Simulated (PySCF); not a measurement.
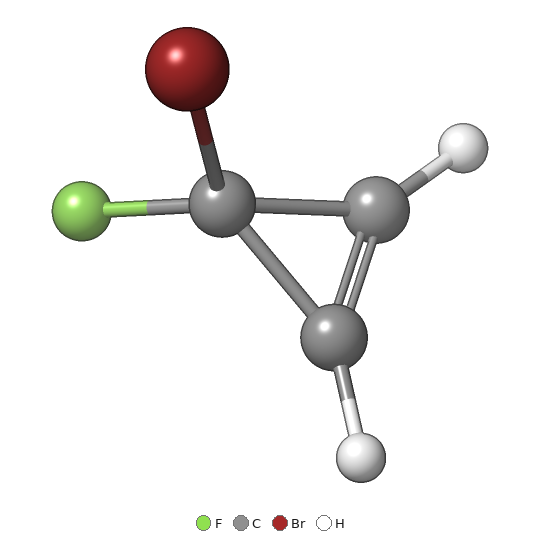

The picture comes from a calculation with PySCF.

Double and triple bonds are drawn as two and three sticks.

Description:

It has 7 atoms: 3 carbon, 2 hydrogen, 1 bromine and 1 fluorine (C3H2BrF). Its SMILES string is `FC1(Br)C=C1`. Independent rings (smallest set): 1 of 3 members. Among its groups: alkene, C–F bond, C–Br bond. This geometry has Cs symmetry.

Cost: the PBE0-D3(BJ)/def2-SVP geometry optimisation behind this (7 atoms in its input) took 30 s on one thread of Arm Neoverse V1, with a peak memory of 0.41 GiB. The host was shared, so the time is rough.
